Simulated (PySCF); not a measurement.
**AlI (SMILES [Al][I]): levels of theory compared**

We compute a comparison of 6 runs (PBE0/STO-3G, CCSDT(Q)/STO-3G, CCSDT/STO-3G, CISD/STO-3G, CCSD(T)/STO-3G, FCI/STO-3G) of AlI. Input form: a Python script.

The calculation is run with PySCF 2.14.0.

3 further runs of the same task are left out: 1 that didn't finish, 2 set aside as unsound or not needed.

## Step 1: The molecule

AlI: 2 atoms, total charge 0, spin state singlet. SMILES: `[Al][I]`. The Al1–I2 distance was set to 4.567 Å, away from the relaxed value.

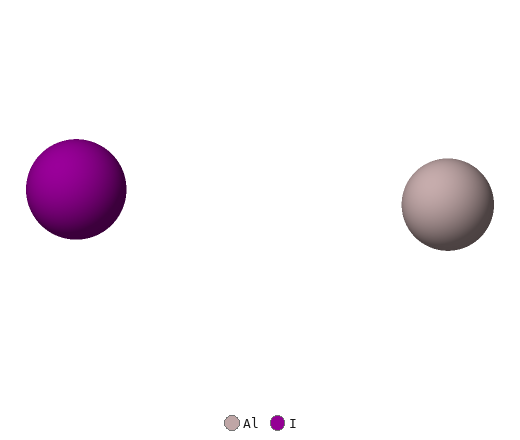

Viewed from a chosen angle; aluminium light grey, iodine purple.

## Step 2: A single-point energy at PBE0/STO-3G (run 1)

File input.py:

```python
from pyscf import gto, dft

mol = gto.M(
    atom='Al 0.000000 0.000000 -2.029698; I 0.000000 0.000000 2.537102',
    basis='sto-3g',
    spin=0,
    verbose=3,
    max_memory=1860,
)

calc0 = dft.RKS(mol)
calc0.xc = 'pbe0'
calc0.conv_tol = 1e-10
calc0.grids.level = 5
calc0.kernel()
if not calc0.converged:
    calc0 = calc0.newton().run(calc0.mo_coeff, calc0.mo_occ)

energy = calc0.e_tot
print(f'total energy: {energy:.8f} hartree')
```

Started as:

```bash
$ OMP_NUM_THREADS=1 python input.py
```

Log:

```text
converged SCF energy = -7091.82442715581
total energy: -7091.82442716 hartree
```

Run time: 4.8 s. Hardware: 1 thread of Intel Xeon Platinum 8375C at 2.90GHz (Ice Lake), shared host; peak memory 0.22 GiB.

## Step 3: The energy at CCSDT(Q)/STO-3G (run 2)

File input.py:

```python
from pyscf import gto, scf, cc

mol = gto.M(
    atom=[
    ('Al', (0.000000, 0.000000, -2.029698)),
    ('I', (0.000000, 0.000000, 2.537102)),
],
    verbose=3,
    max_memory=1860,
    spin=0,
    basis='sto-3g',
)

mf = scf.RHF(mol)
mf.conv_tol = 1e-10
mf.kernel()
if not mf.converged:
    mf = mf.newton().run(mf.mo_coeff, mf.mo_occ)

mycc = cc.CCSDT(mf, frozen=23)
mycc.kernel()
e_bracket, e_q = mycc.ccsdt_q()
e_final = mycc.e_tot + e_q
print('E(%s) = %.9f' % ('CCSDT(Q)', e_final))
```

Started as:

```bash
$ OMP_NUM_THREADS=1 python input.py
```

Log:

```text
converged SCF energy = -7089.60372618017
_make_eris_incore_RCCSDT

WARN: A large `blksize` is being used, which may cause large memory consumption
      for storing contraction intermediates. If memory is sufficient, consider using
      `pyscf.cc.rccsdt_highm.RCCSDT` instead.

RCCSDT converged
E(RCCSDT) = -7089.641920743811   E_corr = -0.03819456364127943
E_corr(same-spin) = -1.18991739126775e-06
E_corr(oppo-spin) = -0.0381933737238882
_make_eris_incore_RCCSDT
E(CCSDT(Q)) = -7089.641920749
```

Wall time 3.9 s (1 thread of Intel Xeon Platinum 8375C at 2.90GHz (Ice Lake), shared host); peak memory 0.11 GiB.

Runs 3 to 4 aren't shown in full; the table further down has their settings and results.

## Step 4: A single-point energy at CCSD(T)/STO-3G (run 5)

File calc.py:

```python
from pyscf import gto, scf, cc

system = gto.M(
    atom='''
Al   0.000000   0.000000  -2.029698
I    0.000000   0.000000   2.537102
''',
    spin=0,
    max_memory=1860,
    basis='sto-3g',
    verbose=4,
)

myscf = scf.RHF(system)
myscf.conv_tol = 1e-10
myscf.kernel()
if not myscf.converged:
    myscf = myscf.newton().run(myscf.mo_coeff, myscf.mo_occ)

mycc = cc.CCSD(myscf, frozen=23)
mycc.kernel()
e_t = mycc.ccsd_t()
e_tot = mycc.e_tot + e_t
print('E = %.10f Eh' % e_tot)
```

Started as:

```bash
$ OMP_NUM_THREADS=1 python calc.py
```

Log:

```text
PySCF version 2.14.0

[INPUT] num. atoms = 2
[INPUT] num. electrons = 66
[INPUT] charge = 0
[INPUT] spin (= nelec alpha-beta = 2S) = 0
[INPUT] symmetry False subgroup None
[INPUT] Mole.unit = angstrom
[INPUT] Symbol           X                Y                Z      unit          X                Y                Z       unit  Magmom
[INPUT]  1 Al     0.000000000000   0.000000000000  -2.029698000000 AA    0.000000000000   0.000000000000  -3.835573335577 Bohr   0.0
[INPUT]  2 I      0.000000000000   0.000000000000   2.537102000000 AA    0.000000000000   0.000000000000   4.794427930086 Bohr   0.0

nuclear repulsion = 79.8377634938863
number of shells = 16
number of NR pGTOs = 108
number of NR cGTOs = 36
basis = sto-3g
ecp = {}

******** <class 'pyscf.scf.hf.RHF'> ********
method = RHF
initial guess = minao
damping factor = 0
level_shift factor = 0
DIIS = <class 'pyscf.scf.diis.CDIIS'>
diis_start_cycle = 1
diis_space = 8
diis_damp = 0
SCF conv_tol = 1e-10
SCF conv_tol_grad = None
SCF max_cycles = 50
direct_scf = True
direct_scf_tol = 1e-13
Set gradient conv threshold to 1e-05
Initial guess from minao.
init E= -7066.85656514129
  HOMO = -0.448187308448971  LUMO = 0.127713400187815  gap/eV = 15.67106
cycle= 1 E= -7089.59894650361  delta_E= -22.7  |g|= 0.0688  |ddm|= 1.14
  HOMO = -0.0415334013102288  LUMO = 0.136730115177561  gap/eV = 4.85080
cycle= 2 E= -7089.60311325523  delta_E= -0.00417  |g|= 0.0155  |ddm|= 0.206
  HOMO = -0.0462135752259241  LUMO = 0.139310832923214  gap/eV = 5.04838
cycle= 3 E= -7089.6036024892  delta_E= -0.000489  |g|= 0.00481  |ddm|= 0.0979
  HOMO = -0.0484072525371531  LUMO = 0.141175052396344  gap/eV = 5.15880
cycle= 4 E= -7089.60370503728  delta_E= -0.000103  |g|= 0.002  |ddm|= 0.055
  HOMO = -0.0500279685250405  LUMO = 0.143105410277602  gap/eV = 5.25543
cycle= 5 E= -7089.60372616928  delta_E= -2.11e-05  |g|= 7.11e-05  |ddm|= 0.0379
  HOMO = -0.0501173568147862  LUMO = 0.143200760105306  gap/eV = 5.26045
cycle= 6 E= -7089.6037261773  delta_E= -8.02e-09  |g|= 2.19e-05  |ddm|= 0.000423
  HOMO = -0.0501082757644094  LUMO = 0.143190053828361  gap/eV = 5.25992
cycle= 7 E= -7089.60372617989  delta_E= -2.58e-09  |g|= 7.28e-06  |ddm|= 0.000351
  HOMO = -0.0501128829924037  LUMO = 0.143195580407279  gap/eV = 5.26019
cycle= 8 E= -7089.60372618016  delta_E= -2.76e-10  |g|= 1e-06  |ddm|= 0.000151
  HOMO = -0.050112199793282  LUMO = 0.143194729790579  gap/eV = 5.26015
cycle= 9 E= -7089.60372618017  delta_E= -4.55e-12  |g|= 5.56e-08  |ddm|= 1.57e-05
  HOMO = -0.0501121408233001  LUMO = 0.143194663150472  gap/eV = 5.26015
Extra cycle  E= -7089.60372618017  delta_E= -3.64e-12  |g|= 2.72e-08  |ddm|= 4.32e-07
converged SCF energy = -7089.60372618017

******** <class 'pyscf.cc.ccsd.CCSD'> ********
CC2 = 0
CCSD nocc = 10, nmo = 13
frozen orbitals 23
max_cycle = 50
direct = 0
conv_tol = 1e-07
conv_tol_normt = 1e-05
diis_space = 6
diis_start_cycle = 0
diis_start_energy_diff = 1e+09
Init t2, MP2 energy = -7089.62570280609  E_corr(MP2) -0.0219766259235276
Init E_corr(CCSD) = -0.0219766259235293
cycle = 1  E_corr(CCSD) = -0.0314727198485535  dE = -0.00949609393  norm(t1,t2) = 0.060177
cycle = 2  E_corr(CCSD) = -0.0355605923183772  dE = -0.00408787247  norm(t1,t2) = 0.0303976
cycle = 3  E_corr(CCSD) = -0.0364471677637306  dE = -0.000886575445  norm(t1,t2) = 0.0239549
cycle = 4  E_corr(CCSD) = -0.0381255970014287  dE = -0.00167842924  norm(t1,t2) = 0.00979025
cycle = 5  E_corr(CCSD) = -0.0382058448886671  dE = -8.02478872e-05  norm(t1,t2) = 0.00345085
cycle = 6  E_corr(CCSD) = -0.0381946040649041  dE = 1.12408238e-05  norm(t1,t2) = 0.000748989
cycle = 7  E_corr(CCSD) = -0.0381882672575398  dE = 6.33680736e-06  norm(t1,t2) = 0.000615922
cycle = 8  E_corr(CCSD) = -0.038194400947327  dE = -6.13368979e-06  norm(t1,t2) = 7.73439e-05
cycle = 9  E_corr(CCSD) = -0.0381938702495118  dE = 5.30697815e-07  norm(t1,t2) = 5.02821e-05
cycle = 10  E_corr(CCSD) = -0.0381942163868743  dE = -3.46137363e-07  norm(t1,t2) = 1.23419e-05
cycle = 11  E_corr(CCSD) = -0.0381944286848277  dE = -2.12297953e-07  norm(t1,t2) = 6.31043e-06
cycle = 12  E_corr(CCSD) = -0.0381943530866814  dE = 7.55981463e-08  norm(t1,t2) = 1.61011e-06
CCSD converged
E(CCSD) = -7089.641920533257  E_corr = -0.03819435308668141
CCSD(T) correction = -8.6979388095305e-07
E = -7089.6419214031 Eh
```

It took 0.77 s on 1 thread of Intel Xeon Platinum 8375C at 2.90GHz (Ice Lake), shared host; peak memory 0.11 GiB.

## Step 5: The energy at FCI/STO-3G (run 6)

File job.py:

```python
from pyscf import gto, scf, mcscf
from pyscf import fci

mol = gto.M(
    atom='''
Al   0.000000   0.000000  -2.029698
I    0.000000   0.000000   2.537102
''',
    basis='sto-3g',
    charge=0,
    verbose=3,
    max_memory=1860,
)

mf = scf.RHF(mol)
mf.conv_tol = 1e-10
mf.kernel()
if not mf.converged:
    mf = mf.newton().run(mf.mo_coeff, mf.mo_occ)

cas = mcscf.CASCI(mf, mf.mo_coeff.shape[-1] - 23, (mol.nelec[0] - 23, mol.nelec[1] - 23))  # full CI above the frozen core
cas.fcisolver = fci.direct_spin0.FCI(mol)  # even spin states alone
cas.kernel()
print('<S^2> = %.4f' % cas.fcisolver.spin_square(cas.ci, cas.ncas, cas.nelecas)[0])
e_final = cas.e_tot
print(f'total energy: {e_final:.8f} hartree')
```

Started as:

```bash
$ OMP_NUM_THREADS=1 python job.py
```

Log:

```text
converged SCF energy = -7089.60372618017
CASCI E = -7089.64192074128  E(CI) = -118.145739395071  S^2 = 0.0000000
<S^2> = 0.0000
total energy: -7089.64192074 hartree
```

Run time: 1.1 s. Hardware: 1 thread of Intel Xeon Platinum 8375C at 2.90GHz (Ice Lake), shared host; peak memory 0.13 GiB.

## Step 6: Overview of the runs

| run | level | integration grid | frozen core orbitals | energy (Eh) | dipole moment (D) of the reference | HOMO energy (eV) | LUMO energy (eV) | wall time |
| --- | --- | --- | --- | --- | --- | --- | --- | --- |
| 1 | PBE0/STO-3G | 5 | – | -7091.824427 | 16.17 | -0.28 | 0.90 | 4.8 s |
| 2 | CCSDT(Q)/STO-3G | – | 23 | -7089.641921 | 21.08 | -1.36 | 3.90 | 3.9 s |
| 3 | CCSDT/STO-3G | – | 23 | -7089.641921 | 21.08 | -1.36 | 3.90 | 1.7 s |
| 4 | CISD/STO-3G | – | 23 | -7089.641914 | 21.08 | -1.36 | 3.90 | 0.69 s |
| 5 | CCSD(T)/STO-3G | – | 23 | -7089.641921 | 21.08 | -1.36 | 3.90 | 0.77 s |
| 6 | FCI/STO-3G | – | 23 | -7089.641921 | 21.08 | -1.36 | 3.90 | 1.1 s |

## Step 7: Summary of results

| quantity | value |
| --- | --- |
| run 6: total energy | -7089.64192 Eh |
| run 6: dipole moment (Hartree–Fock density) | 21.08 D |
| run 6: HOMO energy (Hartree–Fock orbitals) | -1.36 eV |
| run 6: LUMO energy (Hartree–Fock orbitals) | 3.90 eV |
| run 6: HOMO–LUMO gap (Hartree–Fock orbitals) | 5.26 eV |
| run 6: correlation energy (23 core orbitals frozen) | -38.2 mEh |

**Reading.** Against full CI in this basis: CCSDT(Q) -0.0 mEh; CCSDT -0.0 mEh; CISD +0.0 mEh; CCSD(T) -0.0 mEh. In runs 1, 2, 3, 4, 5, 6 the basis is minimal, so the values are rough. In runs 1, 2, 3, 4, 5, 6 relativity is left out where basis or elements ask for it. All runs together took 13 s, the longest 4.8 s.
